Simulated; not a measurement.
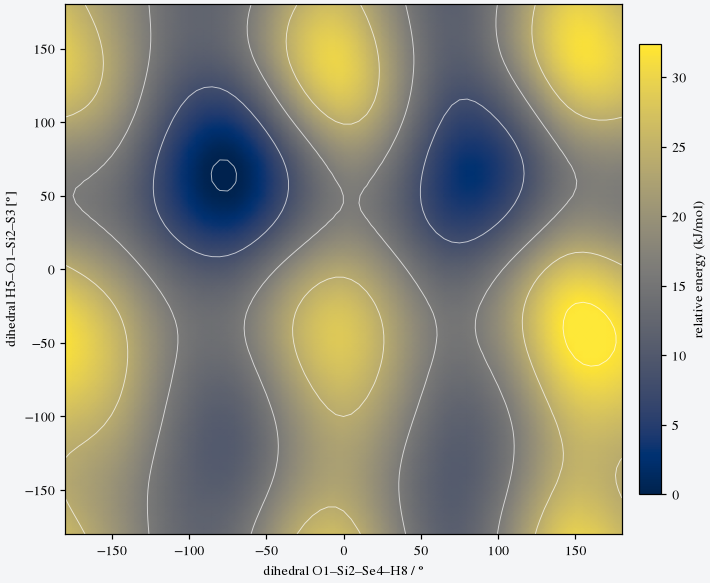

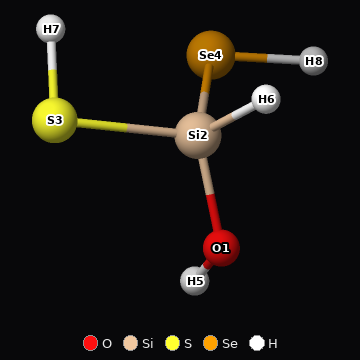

Energy landscape of H₄OSSeSi, SMILES O[SiH](S)[SeH]. 
- The first coordinate is: dihedral O1–Si2–Se4–H8; the second: dihedral H5–O1–Si2–S3.
- Nothing is relaxed (all other coordinates rigid).
- Grid: 10 × 10 points.
- Energies: kJ/mol, counted from the lowest grid point.
- The calculation used RKS PBE0-D4/def2-SVP.

Drawn: a smooth colour map with a few white contour lines. Between grid points the surface is interpolated. The second picture is the structure at the lowest point.

> Describe this landscape.

The lowest grid point is at dihedral O1–Si2–Se4–H8 = −72°, dihedral H5–O1–Si2–S3 = 72°. Higher local minima lie near dihedral O1–Si2–Se4–H8 = 72°, dihedral H5–O1–Si2–S3 = 72° (3.7 kJ/mol above the lowest at that grid point); dihedral O1–Si2–Se4–H8 = 72°, dihedral H5–O1–Si2–S3 = −144° (10.5 kJ/mol above the lowest at that grid point); dihedral O1–Si2–Se4–H8 = −72°, dihedral H5–O1–Si2–S3 = −108° (10.6 kJ/mol above the lowest at that grid point). The highest grid point, dihedral O1–Si2–Se4–H8 = 144°, dihedral H5–O1–Si2–S3 = −36°, lies 32.4 kJ/mol above the lowest. On the interpolated surface the easiest way out of the lowest well to the well at about dihedral O1–Si2–Se4–H8 = −80°, dihedral H5–O1–Si2–S3 = −120° passes a barrier of about 13 kJ/mol, counted from the interpolated bottom of the well. Round the minimum the two coordinates are nearly uncoupled.

The input of one point:

```yaml
crystal:
  periodic: [false, false, false]
  atoms:
    - { symbol: O, position_ang: [-0.867673, 1.440875, -0.643481] }
    - { symbol: Si, position_ang: [-0.012284, 0.324291, 0.227671] }
    - { symbol: S, position_ang: [2.07775, 0.71044, -0.06124] }
    - { symbol: Se, position_ang: [-0.312067, -1.83976, -0.434658] }
    - { symbol: H, position_ang: [-0.86083, 1.340826, -1.601361] }
    - { symbol: H, position_ang: [-0.48471, 0.495357, 1.623004] }
    - { symbol: H, position_ang: [2.471122, -0.481655, 0.439049] }
    - { symbol: H, position_ang: [-1.679001, -1.897171, 0.110515] }
basis:
  gaussian: { orbitals: def2-SVP }
hamiltonian:
  xc: pbe0
  dispersion: d4
output:
  forces: true
```

The whole map (100 points run) took 15 min on 1 thread of Arm Neoverse V1 (shared host).
